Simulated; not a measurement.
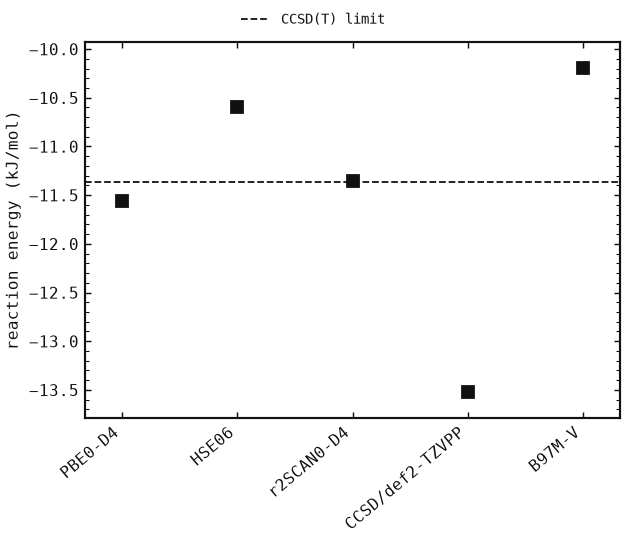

Electronic reaction energy of CH₄BFO (COBF) + GeNH₅O ([NH2][GeH2][OH]) → BGeNH₅OF ([NH2][GeH2][O]BF) + CH₄O (CO) (SMILES in brackets) at several levels (functionals in def2-TZVPP unless a basis is named), isolated molecules at PBE0-D4 triple-zeta geometries, minima by their frequencies, no zero-point or thermal terms. The line is frozen-core CCSD(T) at the basis limit (MP2 extrapolated from triple and quadruple zeta, plus CCSD(T) less MP2 in a smaller set). No dispersion term is added to HSE06. The distance of CCSD/def2-TZVPP to the limit includes basis error.

**What do zero-point energy and temperature add?**

Zero-point change 0.8 kJ/mol; at 298.15 K and 1 bar the CCSD(T) limit plus thermal terms gives an enthalpy of reaction of −9.9 and a free energy of −10.8 kJ/mol (harmonic PBE0-D4 modes, ideal gas).

**Which level comes closest to the line (CCSD(T) limit), and which misses most?**

Closest r2SCAN0-D4 (−11.4 kJ/mol), against −11.4 kJ/mol; farthest CCSD/def2-TZVPP (−13.5 kJ/mol).

Known limits of this run: no scalar relativity up to krypton; outer-core shells are correlated without core-valence functions, which makes the correlated values less sure; one conformer of each flexible molecule.
